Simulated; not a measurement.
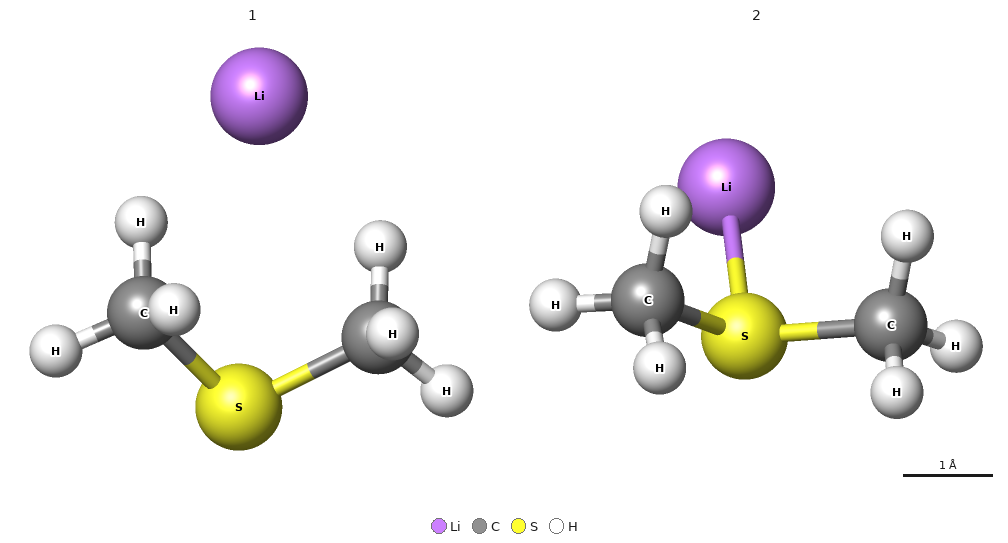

Two geometries of C2H6LiS (charge +1) (coarse preliminary run), drawn at one scale. One is the start of a relaxation, the other its converged end. A ball-and-stick model, seen at a tilt.

Computed with RKS PBE-D4/def2-SVP. Settings: force threshold 0.03 eV/Å; at most 250 steps.

Which one is relaxed?

Answer. Structure 2 is the relaxed one. Over 13 accepted moves (14 points after the start) the energy falls by 26.1 kcal/mol. Largest force component: 0.89 eV/Å at the start, 0.0093 eV/Å at the end. The line search rejected the trial step at point 12 of the run. The atom that moves furthest after the best rigid fit is the Li atom (1.75 Å). Largest moves by element: Li 1.75 Å, H 1.04 Å, S 0.85 Å, C 0.21 Å. Some distances before and after: H–Li 2.245 → 3.535 Å, Li–S 3.573 → 2.365 Å, C–S 1.807 → 1.827 Å, C–H 1.086 → 1.107 Å. New bonds form, among them: Li–S (3.57 → 2.36 Å). Among the angles between lasting bonds that change: C–S–C 98.6° → 102.0°, S–C–H 110.5° → 108.3°, S–C–H 110.0° → 112.0°.

Limits of the set-up: the start holds two separate molecules, 2.2 Å apart at their closest, whose relative position is a soft coordinate.

The run behind this (10 atoms in its input) took 7.5 s on 4 threads of Intel Xeon 6975P-C. Launch command: `dft run in.yaml --threads 4 --pin off --events-out ev --progress --plain --max-ram 9574MiB`. The host was shared, so the time is rough. The program was a development build.
